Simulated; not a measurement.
Ge₂H₇NSe (SMILES [NH2][GeH2][Se][GeH3])

The calculation's input:

```
crystal:
  periodic: [false, false, false]
  atoms:
    - { symbol: "N", position_ang: [-1.2588, 1.5236, 0.4199] }
    - { symbol: Ge, position_ang: [-1.2698, 0.0304, -0.6964] }
    - { symbol: Se, position_ang: [0.7663, -0.095, -1.8762] }
    - { symbol: Ge, position_ang: [1.9096, -0.7114, 0.0895] }
    - { symbol: H, position_ang: [-0.5478, 1.34, 1.1622] }
    - { symbol: H, position_ang: [-2.1883, 1.5485, 0.8954] }
    - { symbol: H, position_ang: [-2.4375, 0.1575, -1.7074] }
    - { symbol: H, position_ang: [-1.4641, -1.252, 0.1525] }
    - { symbol: H, position_ang: [1.2158, -1.9414, 0.7287] }
    - { symbol: H, position_ang: [1.8983, 0.4705, 1.0919] }
    - { symbol: H, position_ang: [3.3763, -1.0706, -0.26] }
basis:
  gaussian:
    orbitals: def2-SVP
hamiltonian:
  xc: lda
output:
  orbitals: {}
  forces: true
```

Run with:

```sh
python ge2h7nse.py --basis def2-SVP
```

Not at a stationary point (largest force 0.6 eV/Å).

Computed with SCF LDA, Gaussian basis.

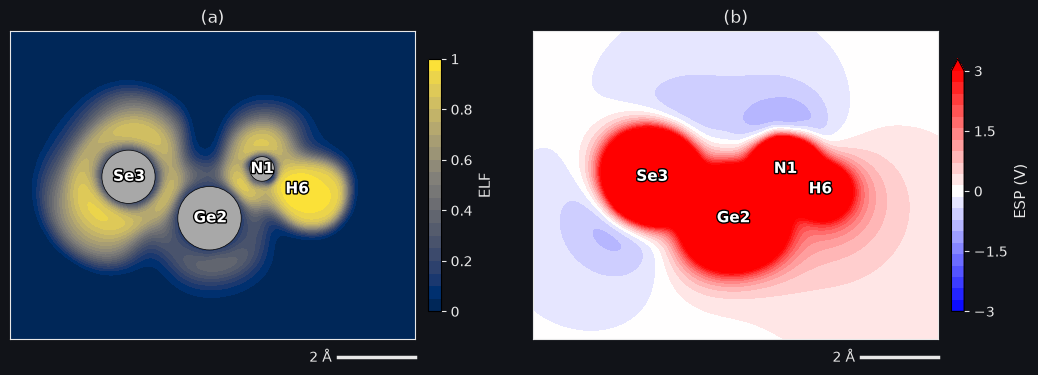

Figure 1. (a) electron localisation function; (b) electrostatic potential on the plane of atoms Ge2, N1 and H6. Grey discs cover the atomic cores in the ELF map.

**Interpret the plot.**

The section cuts through N, Ge, Se and H sites. Ge–N (1.86 Å): the ELF peaks at about 0.85 in the valence shell of N, 0.7 Å from its nucleus, and is about 0.50 at the midpoint. Ge–Se (2.36 Å): the ELF peaks at about 0.80 in the valence shell of Se, 1.1 Å from its nucleus, and is about 0.75 at the midpoint. N–H (1.04 Å): the ELF climbs to about 1 towards the hydrogen, as it does in any bond to H (an ordinary covalent bond to hydrogen). The ELF also peaks beside Se3, away from the bonds: lone-pair regions. In this plane, outside the dense part of the molecule, the potential is most negative (−1.0 V) near N1.

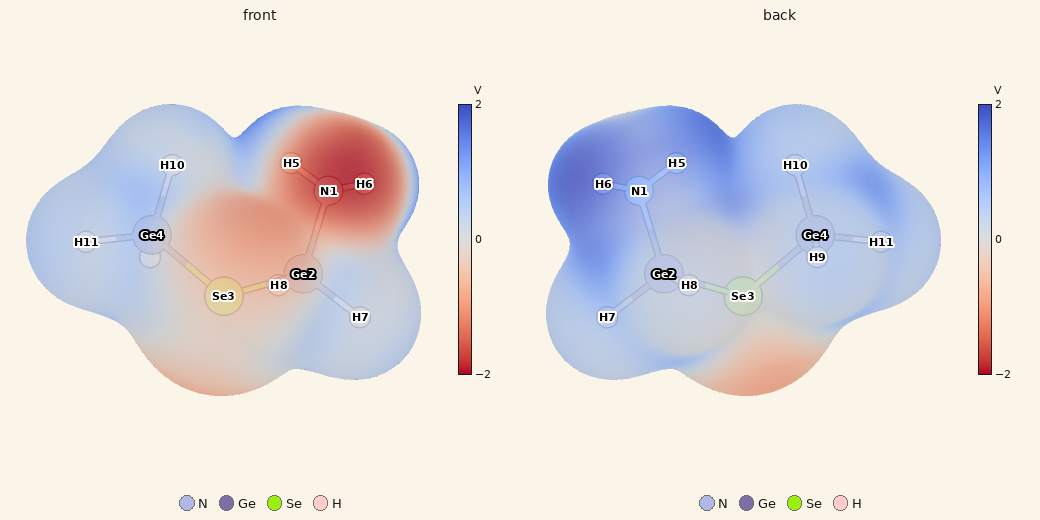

Figure 2. The molecular electrostatic potential painted on the density surface at 0.002 e/bohr³, seen from the front and from behind; the colour scale runs from red (negative) to blue (positive).

**Where is the surface potential most negative and most positive?**

The most negative region (about −1.8 V, or −42 kcal/mol for a unit charge) lies over N1, the most positive (about +1.6 V, or +37 kcal/mol for a unit charge) over H6. N1 is a likely acceptor of a hydrogen bond.

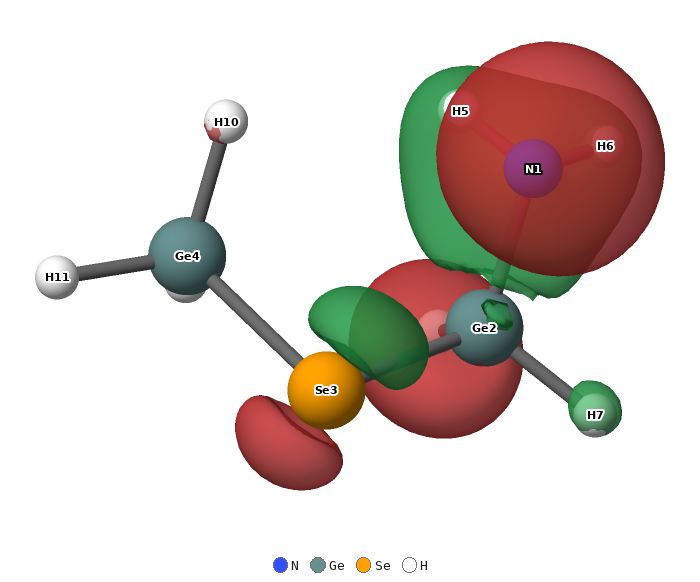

Figure 3. The HOMO−1 at ±0.08 Å⁻³ᐟ² (green and red are the two phases), seen across its widest extent.

**Describe this orbital and give its energy.**

By Hirshfeld shares it lies mainly on N1 (about 65 %), Ge2 (about 10 %) and H8 (about 5 %); largely a lone pair of N1. Its energy is −6.00 eV.

Timing: the run behind this (11 atoms in its input) took 4.2 s (wall time) on one thread of Arm Neoverse V1. The host was shared, so the time is rough. The program was a development build.
